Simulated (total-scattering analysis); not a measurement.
# Who sits next to whom in amorphous Al₂O₃?

The sample is amorphous Al₂O₃ at 300 K, 65 atoms in a periodic box. The method: ab initio molecular dynamics, DFT, PBE, plane waves, PAW, Langevin thermostat, no spin, fixed volume, run in the unnamed code. The density is 3.05 g/cm³, the mean pressure −0.9 GPa. All curves are averages over 1.7 ps. That is long enough for bond lengths and angles, too short for slow changes of the network. How it was made: atoms packed at random with minimum distances, then run at 3200, 1980 and 1060 K in turn at this level with a cheaper basis. In so few picoseconds a glass can't settle as a real one does; its structure stays closer to the melt's.

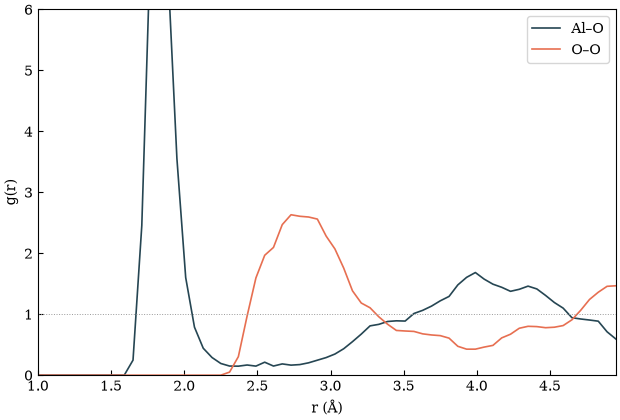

The first peak of Al–O runs out of the frame, up to g = 9.3. The Al–O curve has its first peak at 1.82 Å and its first minimum at 2.40 Å. Counting up to there gives 4.66 O atoms around each Al. The count from the other side follows from the composition: 4.66 × 0.400/0.600 = 3.11 Al around each O. g(r) doesn't fall to zero there (it stays at 0.15), so the count depends somewhat on where the shell is taken to end. Al–Al is left out. O–O pairs mostly aren't bonded: their first peak is the distance between second neighbours. Where g is still large at the end of a shell, the count depends much on where that end is set.

| pair a–b | first peak (Å) | end of the first shell (Å) | g there | b around a | a around b |
| --- | --- | --- | --- | --- | --- |
| Al–O | 1.82 | 2.40 | 0.15 | 4.66 | 3.11 |
| O–O | 2.75 | 4.00 | 0.44 | 13.46 | 13.46 |

Unless a measurement is named, the values are calculated.

Run time: 4.8 min on 1 × NVIDIA GB200 (shared by up to 3 runs) with 16 threads of Arm Neoverse V2, shared host (unnamed code, dynamics of 1500 steps, PBE, Al2O3, 65 atoms, k-mesh 1×1×1, cutoff 420 eV).
